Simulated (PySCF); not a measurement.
## Electronic structure of C$_{5}$H$_{10}$ClNSi$_{2}$ in real space

| atom | x (Å) | y (Å) | z (Å) |
| --- | --- | --- | --- |
| C | 3.3930 | 0.9765 | -0.1312 |
| C | 2.5553 | -0.0472 | -0.1908 |
| Si | 0.8545 | 0.0097 | -0.9923 |
| Si | -0.7786 | -0.2753 | 0.6455 |
| C | -1.4005 | -2.0947 | 0.7011 |
| Cl | 0.0300 | -3.1392 | 0.9313 |
| C | -2.3771 | 0.7495 | 0.2832 |
| C | -2.0471 | 2.1330 | 0.1865 |
| N | -1.7459 | 3.2350 | 0.1151 |
| H | 3.1466 | 1.9319 | -0.5653 |
| H | 4.3595 | 0.9135 | 0.3459 |
| H | 2.8544 | -0.9853 | 0.2623 |
| H | 0.7860 | -1.0595 | -2.0032 |
| H | 0.6824 | 1.2936 | -1.6813 |
| H | -0.4262 | 0.0434 | 2.0406 |
| H | -2.0747 | -2.3112 | 1.5270 |
| H | -1.8734 | -2.4230 | -0.2222 |
| H | -2.8331 | 0.4354 | -0.6570 |
| H | -3.1149 | 0.6233 | 1.0770 |

Geometry: GFN2-xTB.

Theory: PBE0/pcSseg-1, SCF density, gas phase, non-relativistic in PySCF.

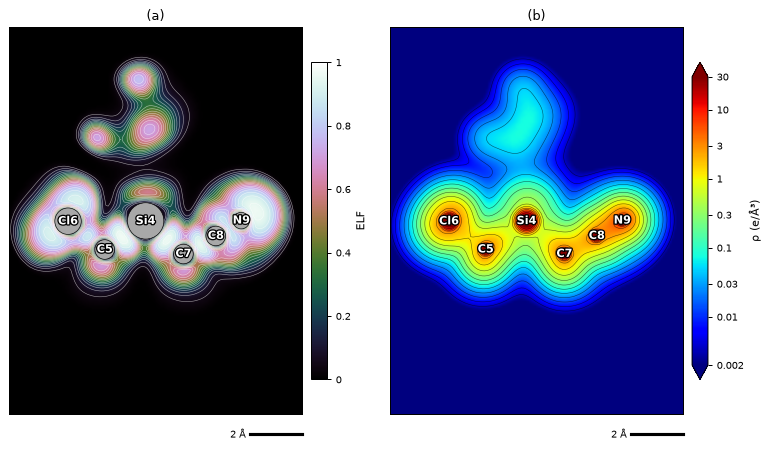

Figure 1. (a) ELF; (b) total electron density on the plane of atoms C5, Si4 and C7. Grey discs cover the atomic cores in the ELF map.

What do the fields say about this system?

The plane passes through Si, C, Cl and N nuclei. C–N (1.14 Å): the density is about 3.6 e/Å³ at the midpoint; the ELF peaks at about 0.85 between the atoms: a multiple bond. C–Cl (1.79 Å): ρ at the midpoint is about 1.3 e/Å³; the ELF peaks at about 0.90 between the atoms, as expected for a shared electron pair. C–C (1.43 Å): ρ is about 1.9 e/Å³ halfway; the ELF peaks at about 0.95 between the atoms, as expected for localised, covalent bonding. The ELF also peaks beside Cl6 and N9, away from the bonds: lone-pair regions.

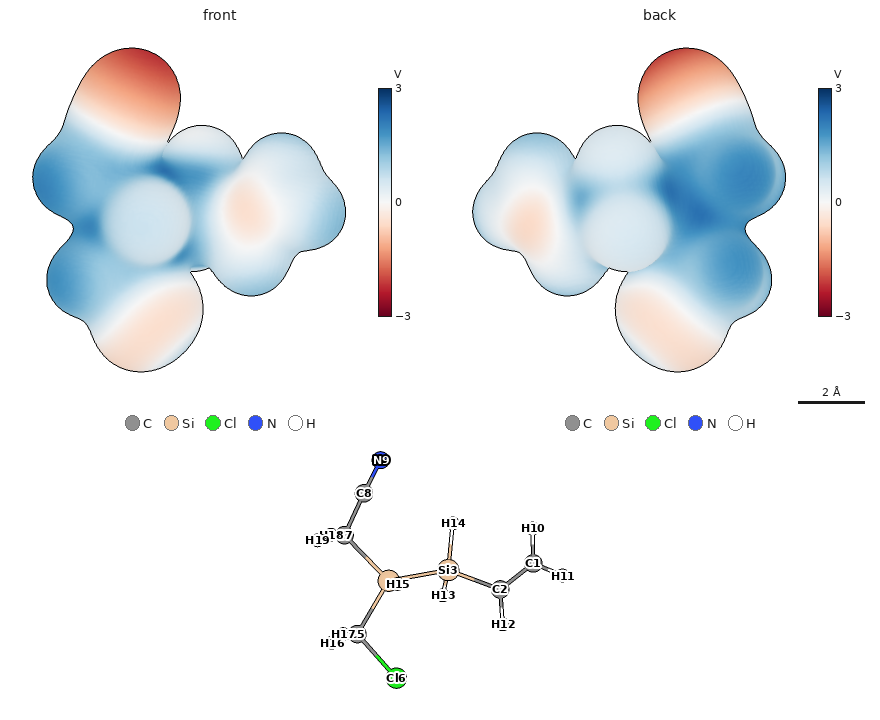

Figure 2. The molecular electrostatic potential painted on the density surface at 0.004 e/bohr³, seen from the front and from behind; the colour scale runs from red (negative) to blue (positive). The bare structure is drawn below in the same view.

Describe the electrostatic potential map.

The most negative region (about −2.1 V) lies over N9, the most positive (about +2.2 V) over Si3 and Si4. Cl6 shows a σ-hole: about +0.7 V at the tip opposite its bond, against about −0.1 V on its flanks. N9 is a likely acceptor of a hydrogen bond.

Cost: the PBE0/pcSseg-1 NMR shielding run behind this (19 atoms in its input) took 1.8 min of wall time on one thread of Arm Neoverse N1, with a peak memory of 0.99 GiB. The host was shared with other jobs.
